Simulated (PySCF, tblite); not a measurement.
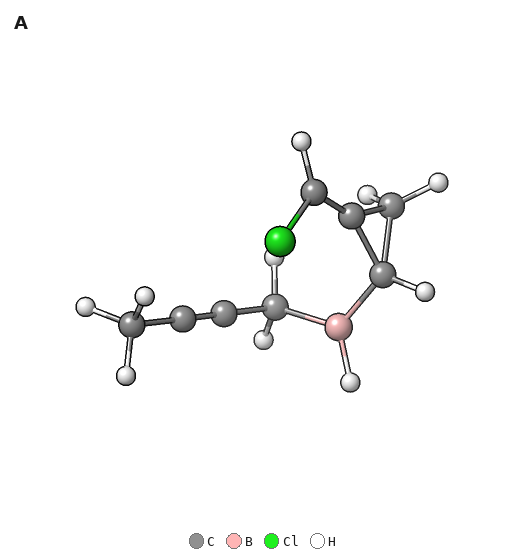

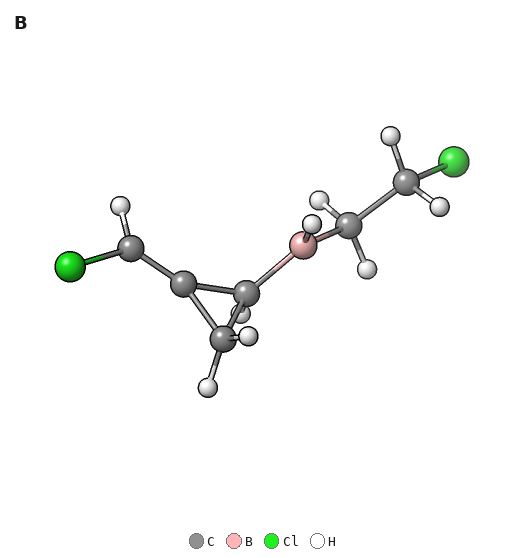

Two related species, optimised with GFN2-xTB; properties computed with PySCF 2.14.0. Both: charge 0, singlet.

### What are A and B?

A is C8H10BCl (CC#CCB[C@H]1C/C1=C/Cl), B is C6H9BCl2 (Cl/C=C1\C[C@@H]1BCCCl).

Compare them. With PBE0/pcSseg-1: dipole moment (D), HOMO–LUMO gap (eV), HOMO energy (Kohn–Sham orbital) (eV), shielding of B (ppm), Hirshfeld charge of B (e), IAO charge of B (e). With GFN2-xTB: mean B–C length (Å), mean B–H length (Å).

```
                            quantity      A      B
                   dipole moment (D)   1.74   1.25
                  HOMO–LUMO gap (eV)   5.81   5.92
HOMO energy (Kohn–Sham orbital) (eV)  −6.95  −7.41
                shielding of B (ppm)   29.6   17.3
           Hirshfeld charge of B (e)   0.17   0.18
                 IAO charge of B (e)   0.20   0.18
                 mean B–C length (Å)  1.566  1.562
                 mean B–H length (Å)  1.172  1.171
```

Each is one conformer, and GFN2-xTB frequency runs at these geometries show minima.

The geometry is semi-empirical. Around B such bond lengths and angles can be off by a tenth of an ångström or more and by several degrees, and values that hang on the shape move with them.

Wall-clock times with 18 to 20 atoms in the input: PBE0/pcSseg-1 NMR shielding in PySCF (2 runs), 2 to 2.8 min each. They ran on one thread of Intel Xeon at 2.5 GHz. The hosts were shared with other jobs.
